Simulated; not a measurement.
Ba: geometry relaxation

The run: geometry relaxation of Ba (Fm-3m, 1 atom in the cell). Method and program: DFT, PBE, PAW with the program's default frozen-core files, scalar-relativistic, no spin polarisation.

The structure was built on a prototype by a generator; it need not be a known phase. It belongs to a series of runs on one base structure; here: cell relaxed at zero pressure. Figures and captions count atoms from 1; the log counts them from 0 in places.

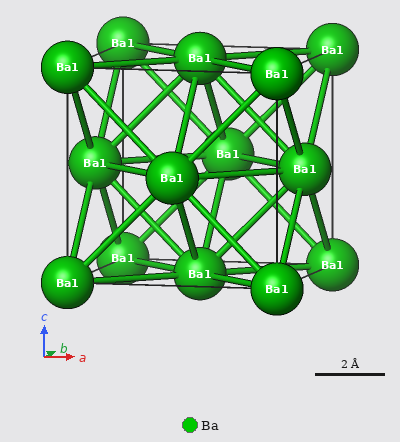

**Figure 1.** The input geometry (ball-and-stick view of the cell 4 times as large as that of the calculation, set on its symmetry axes, seen slightly off an axis; atoms are numbered from 1 in the order of the input). An atom can appear more than once, as a periodic image. Near neighbours in the periodic cell (some may lie outside the picture): Ba has 12 Ba at 4.48 Å.

## Key numbers

| quantity | value |
| --- | --- |
| outcome | converged |
| space group (tolerance 0.01 Å) | Fm-3m (225) |
| electrons treated | 10 |
| free energy | −5949.5303 eV |
| Fermi energy | 5.815 eV |
| pressure | 0.05 GPa |
| final volume | 63.56 Å³ |
| largest force (length of the vector) at the end | under 0.001 eV/Å |
| final cell | a = 4.480 Å, b = 4.480 Å, c = 4.480 Å, α = 60.00°, β = 60.00°, γ = 60.00° |
| hardware | 1 thread of Arm Neoverse V2, 112 GiB of memory available, shared host |
| wall time | 4.7 s |
| peak memory | 0.33 GiB |

## Input file
```yaml
crystal:
  lattice:
    - [0.0, 3.1655483894, 3.1655483894]
    - [3.1655483894, 0.0, 3.1655483894]
    - [3.1655483894, 3.1655483894, 0.0]
  atoms:
    - { symbol: Ba, position: [0.0, 0.0, 0.0] }
kpoints:
  mp_grid: { grid: [11, 11, 11] }
scf:
  occupations: { method: fermi_dirac, width: 0.05 }
hamiltonian:
  xc: pbe
  pseudopotentials: { kind: paw }
output:
  forces: true
  stress: true
relax:
  f_tol: 0.005
  max_steps: 40
  cell: {}
```

Launched with:
```bash
dft run input.yaml --threads 1 --pin off --max-ram 3584MiB --backend cpu --events-out ev --progress --plain --runs-dir out
```

## Log
```
Engine: dft, aarch64-unknown-linux-gnu
Pseudopotentials: kind: paw
Pseudopotential: Ba, paw, valence charge 10, recommended cutoff 420 eV (normal), Ba.paw
Functional definition: PBE
  parameter kappa = 0.804
  parameter beta = 0.06672455060314922
  exchange = pbe_x(kappa = kappa, mu = beta*pi^2/3)
  correlation = pbe_c(beta = beta)
Crystal: 1 atoms, lattice volume = 63.442 Å³
Basis set: ecut = 420 eV, 1243 PW (Γ), exchange–correlation on 60×60×60 points (8 copies of the dense FFT grid, shifted against one another)
Bands: 9, of which v1, the nominal top of the filled ones, is band 5 counted from 1 (4 counted from 0)
Symmetry: 48 space group operations
Space group: Fm-3m (ITA 225), of the structure as read, at distance tolerance 4.0e-5 Å
k-points: 56 of 1331
Non-local potential: Ba, projectors of the file, l = 0: 3, l = 1: 2, l = 2: 2, l = 3: 2
PAW form: soft (Blöchl's): semilocal exchange-correlation on the pseudo side does not see the compensation charge
PAW one-centre angular grid: Ba, 194 points (default); XC on 64 Gauss nodes
Initial density: superposition of atomic densities (neutral atoms: chi_scale 0, normalization atom), corrected by the library's trained network
Initial wavefunctions: pseudopotential atomic-orbital guess
Functional: x = pbe(κ = 0.804, μ = 0.2195149727645171), c = pbe(β = 0.06672455060314922)
SCF iter   1: F=—  HF=-5949.530120 eV  |F-HF|=—  |Δ(HF+E_count)|=         —  Δρ=1.06e-3  dr2=1.05e-3  ethr=1.77e-3  ⟨swp⟩=7.6  Hψ=4970  notcnv=0
preconditioner: auto → Kerker (q_TF=auto, 2.005 Å⁻¹)  [metal: Δε(μ)=0.051 eV  Ē_g=2.729 eV  σ=0.050 eV  W_gap=0.24  n_scr=14 (ndim 8)  ℏωp=6.6 eV  f_vac=0.000  D(μ)=1.56/eV (n_scr^D=14)]
SCF iter   2: F=—  HF=-5949.530272 eV  |F-HF|=—  |Δ(HF+E_count)|=   1.53e-4  Δρ=6.86e-4  dr2=5.04e-4  ethr=1.05e-5  ⟨swp⟩=2.4  Hψ=1169  notcnv=0
SCF iter   3: F=—  HF=-5949.530236 eV  |F-HF|=—  |Δ(HF+E_count)|=   3.63e-5  Δρ=1.29e-4  dr2=2.08e-5  ethr=5.04e-6  ⟨swp⟩=1.1  Hψ=514  notcnv=0
SCF iter   4: F=—  HF=-5949.530236 eV  |F-HF|=—  |Δ(HF+E_count)|=   3.47e-7  Δρ=4.34e-5  dr2=1.04e-6  ethr=2.08e-7  ⟨swp⟩=2.1  Hψ=730  notcnv=0
iter 5 did not close the SCF: its close was put off for the readings that it lacked (scf_convergence_deferred on its scf_iter line)
SCF iter   5: F=-5949.530236 eV  HF=-5949.530236 eV  |F-HF|=3.77e-8  |Δ(HF+E_count)|=   6.00e-7  Δρ=7.68e-6  dr2=3.99e-8  ethr=1.04e-8  ⟨swp⟩=2.6  Hψ=722  notcnv=0
SCF iter   6: F=-5949.530236 eV  HF=-5949.530236 eV  |F-HF|=8.36e-10  |Δ(HF+E_count)|=   4.09e-8  Δρ=1.17e-6  dr2=1.17e-9  ethr=3.99e-10  ⟨swp⟩=2.9  Hψ=1873  notcnv=0
SCF 1 converged in 6 iterations: F = -5949.530236 eV  dr2 = 1.17e-9
  greatest PAW one-centre occupation: 0.959 electrons in one spin orbital (limit 2), on the Ba atom at site 0 (counted from 0), in its partial waves of l = 0
relax step   1: F+E_penalty+E_count = -5949.53023640 eV  Δ(F+E_penalty+E_count) = +0.000e0 eV  max|allowed force component| = 0.000e0 eV/Å  Δτ_max = 0.0000 Å  P = +0.066 GPa  Ω = 63.442 Å³  (6 SCF iters, dr2 threshold 1.00e-7 eV, accepted)
Crystal: 1 atoms, lattice volume = 63.564 Å³
Initial density: handed on by an earlier stage of this run
Initial wavefunctions: those handed on with the density
iter 1 solved again at ethr=1.05e-9 eV; its pass at ethr=3.10e-3 eV (dr2=1.05e-7 eV) is discarded
SCF iter   1: F=—  HF=-5949.530279 eV  |F-HF|=—  |Δ(HF+E_count)|=         —  Δρ=2.62e-5  dr2=3.94e-7  ethr=1.05e-9  ⟨swp⟩=3.0  Hψ=5609  notcnv=0
eigensolver tolerance schedule calibrated: the retry pair's looser diagonalisation under-reported the residual by θ = 0.73 (0.11/decade); ethr = c·dr2/N_el runs at the constant in force after the calibration composes with the one it found (an armed cap, an earlier calibration), c = 7.8e-2
preconditioner: auto → Kerker (q_TF=auto, 2.005 Å⁻¹)  [metal: Δε(μ)=0.049 eV  Ē_g=2.724 eV  σ=0.050 eV  W_gap=0.23  n_scr=14 (ndim 8)  ℏωp=6.6 eV  f_vac=0.000  D(μ)=1.57/eV (n_scr^D=14)]
SCF iter   2: F=—  HF=-5949.530280 eV  |F-HF|=—  |Δ(HF+E_count)|=   7.96e-7  Δρ=1.50e-5  dr2=1.32e-7  ethr=1.05e-9  ⟨swp⟩=2.9  Hψ=793  notcnv=0
SCF iter   3: F=-5949.530280 eV  HF=-5949.530280 eV  |F-HF|=1.26e-9  |Δ(HF+E_count)|=   7.59e-9  Δρ=1.33e-6  dr2=7.81e-10  ethr=8.49e-11  ⟨swp⟩=3.3  Hψ=2100  notcnv=0
SCF 2 converged in 3 iterations: F = -5949.530280 eV  dr2 = 7.81e-10
relax step   2: F+E_penalty+E_count = -5949.53027974 eV  Δ(F+E_penalty+E_count) = -4.334e-5 eV  max|allowed force component| = 0.000e0 eV/Å  Δτ_max = 0.0000 Å  P = +0.050 GPa  Ω = 63.564 Å³  energy of the carried Pulay correction = -1.002e-6 eV  (3 SCF iters, dr2 threshold 1.09e-8 eV, accepted)
Initial wavefunctions: pseudopotential atomic-orbital guess (no wavefunctions were taken with the density)
iter 1 solved again at ethr=1.62e-8 eV; its pass at ethr=3.10e-3 eV (dr2=1.62e-6 eV) is discarded
SCF iter   1: F=—  HF=-5949.530280 eV  |F-HF|=—  |Δ(HF+E_count)|=         —  Δρ=1.51e-6  dr2=8.62e-10  ethr=1.62e-8  ⟨swp⟩=3.6  Hψ=6686  notcnv=0
SCF iter   2: F=—  HF=-5949.530281 eV  |F-HF|=—  |Δ(HF+E_count)|=   8.02e-7  Δρ=8.90e-7  dr2=3.72e-10  ethr=8.62e-12  ⟨swp⟩=2.9  Hψ=933  notcnv=0
SCF iter   3: F=—  HF=-5949.530281 eV  |F-HF|=—  |Δ(HF+E_count)|=  6.09e-10  Δρ=1.71e-7  dr2=1.92e-11  ethr=3.72e-12  ⟨swp⟩=2.6  Hψ=762  notcnv=0
SCF iter   4: F=-5949.530281 eV  HF=-5949.530281 eV  |F-HF|=1.82e-12  |Δ(HF+E_count)|=  6.37e-12  Δρ=9.55e-8  dr2=6.90e-12  ethr=1.00e-12  ⟨swp⟩=5.1  Hψ=1877  notcnv=0
SCF 3 converged in 4 iterations: F = -5949.530281 eV  dr2 = 6.90e-12
relax step   3: F+E_penalty+E_count = -5949.53028078 eV  Δ(F+E_penalty+E_count) = -1.041e-6 eV  max|allowed force component| = 0.000e0 eV/Å  Δτ_max = 0.0000 Å  P = +0.050 GPa  Ω = 63.564 Å³  stress off target by 5.00e-2 GPa  SCF on the basis re-selected at this cell (its energy is not comparable with the rows above)  (4 SCF iters)
```

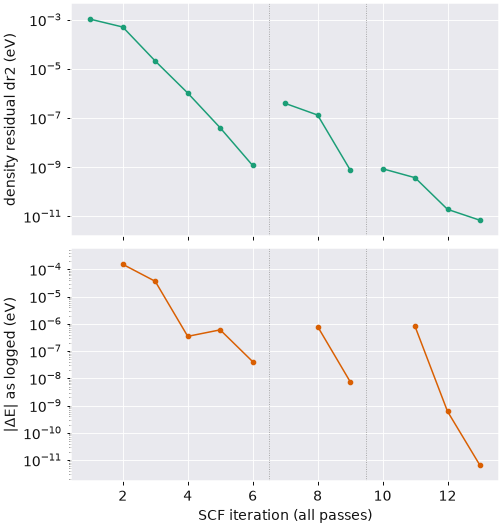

**Figure 2.** Convergence of the self-consistent field: density residual dr2 and size of the energy change against the SCF iteration. The dotted lines part the SCF passes of the relaxation: geometry steps, rejected trials and re-solves on a re-selected basis. The passes take 6, 3 and 4 iterations.

```
basis re-selected at this cell: Δ(F+E_penalty+E_count) = -1.041e-6 eV, ΔP = +0.000 GPa vs the last step (what re-selecting the basis moved, of the pressure what is left beyond the Pulay correction that the steps carried, after the strain that the cell walked since its last selection, with what the two solves' SCF thresholds leave and, on support functions, any second-order correction that the steps lacked; it is no measure of the basis error at this ecutwfc). This SCF's stress stands 5.00e-2 GPa from its target on what of the cell is left free (relax.cell.stress_tol is 5.00e-2 GPa) and its largest allowed force component is 0.00e0 eV/Å (relax.f_tol is 5.00e-3 eV/Å): within both
SCF converged after 4 iterations
Free energy (F): -5949.530281 eV
Harris-Foulkes:  -5949.530281 eV  (|F-HF|=1.82e-12)
Internal energy: -5949.517211 eV  (E = F + TS)
E sigma→0 (E₀):  -5949.523746 eV
Entropy (-TS):   -0.013070 eV (-13.070 meV/atom)
Fermi energy:    5.814998 eV
--- Per-component energies (eV) ---
  E_band       = -85.526136
  E_kinetic    = 166.351133
  E_local      = -379.553816  (includes V_loc(G=0)·N_el)
  E_nonlocal   = 57.117945
  E_hartree    = 119.920561
  E_xc         = -166.456132
  E_vxc        = -133.508505  (∫ρ·V_xc dr)
  E_paw        = -5225.834022  (= ΣΔE_a)
  E_vpaw       = -35.774027  (= ΣTr[D̂ρ^β])
  E_aug_tail   = -0.000002  (compensation charges beyond the density's cutoff)
  E_ewald      = -521.062879
  E_smearing   = -0.013070  (= −TS)
  E_closure    = 0.000000  (closes the sum)
  Σ components = -5949.530281   (vs F -5949.530281, Δ=0.00e0)
--- Forces (eV/Å), atoms counted from 1 ---
  atom   1  Ba     0.00000000    -0.00000000    -0.00000000
  max |Σ_I F_I| component: 4.11e-32 eV/Å
--- Stress (GPa, compression-positive) ---
        0.049996      -0.000000      -0.000000
       -0.000000       0.049996      -0.000000
       -0.000000      -0.000000       0.049996
  P = ⅓ Tr σ = 0.0500 GPa (0.500 kbar)
--- Relaxed structure (2 steps of the walk, 2 accepted, 1 SCFs on fresh bases) ---
  F+E_penalty+E_count = -5949.53028078 eV   max|allowed force component| = 0.000e0 eV/Å   (the final SCF, on the basis selected at the relaxed cell)
  cell:  # Å, volume = 63.5644 Å³
    - [-1.6719189482938653e-35, 3.1675826060893093, 3.1675826060893093]
    - [3.1675826060893093, -2.0779564071652324e-34, 3.1675826060893093]
    - [3.1675826060893093, 3.1675826060893093, -1.273843008223897e-35]
  atoms:
    - { symbol: Ba, position: [0.0, 0.0, 0.0] }
```

## Trajectory as extended XYZ (Å, eV, eV/Å), 3 frames, from step=1 to step=3
```
1
Lattice="0.0000 3.1655 3.1655 3.1655 0.0000 3.1655 3.1655 3.1655 0.0000" Properties=species:S:1:pos:R:3:forces:R:3 step=1 energy=-5949.53024 pressure_GPa=0.07
Ba    0.0000    0.0000    0.0000    0.0000   0.0000   0.0000
1
Lattice="0.0000 3.1676 3.1676 3.1676 0.0000 3.1676 3.1676 3.1676 0.0000" Properties=species:S:1:pos:R:3:forces:R:3 step=2 energy=-5949.53028 pressure_GPa=0.05
Ba    0.0000    0.0000    0.0000    0.0000   0.0000   0.0000
1
Lattice="0.0000 3.1676 3.1676 3.1676 0.0000 3.1676 3.1676 3.1676 0.0000" Properties=species:S:1:pos:R:3:forces:R:3 step=3 energy=-5949.53028 pressure_GPa=0.05
Ba    0.0000    0.0000    0.0000    0.0000   0.0000   0.0000
```
